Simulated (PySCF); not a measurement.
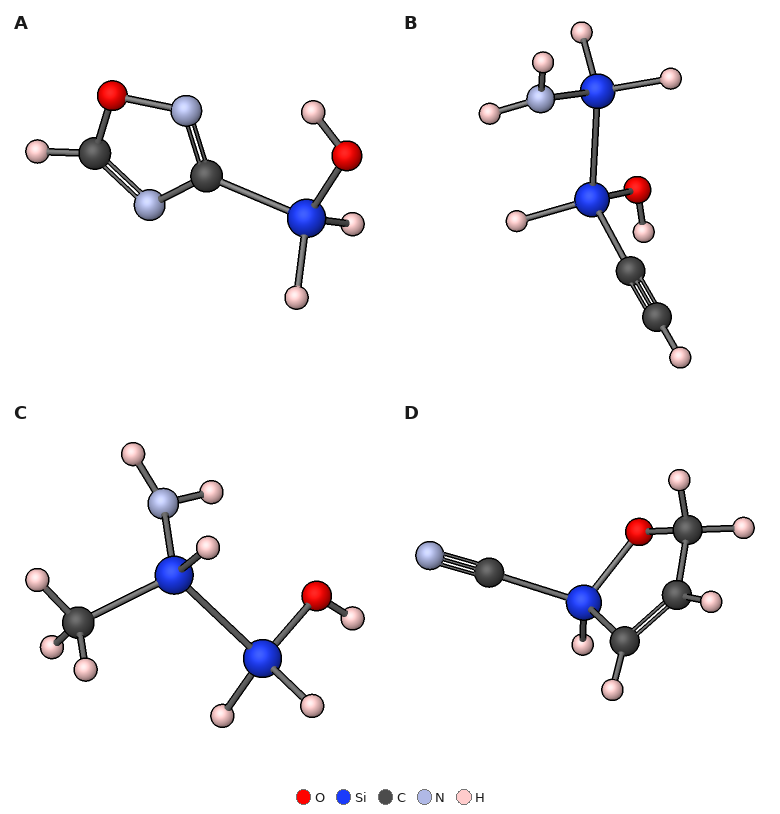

Figure made from data computed with PySCF.

```xyz
12
charge 0, multiplicity 1
N     2.7031    0.2749   -2.2138
C     2.0448   -0.0044   -1.3005
Si    0.9782   -0.5017    0.1473
C    -0.6767   -1.1392   -0.3792
C    -1.5663   -0.2311    0.0539
C    -1.0281    0.9563    0.7998
O     0.3711    0.8491    0.9203
H     1.8525   -1.3201    1.0225
H    -0.9655   -2.0316   -0.9370
H    -2.6477   -0.3057   -0.1120
H    -1.4840    1.0212    1.8054
H    -1.2926    1.8921    0.2720
```

> Which panel shows the molecule in this file?

D. The file holds C4H5NOSi, `N#C[Si@@H]1C=CCO1`.

Time and hardware: 4 timed runs behind this (inputs of 11 to 14 atoms) took 60 s to 2.9 min of wall time each, on one thread of Arm Neoverse V1. The hosts were shared, so the times are rough.
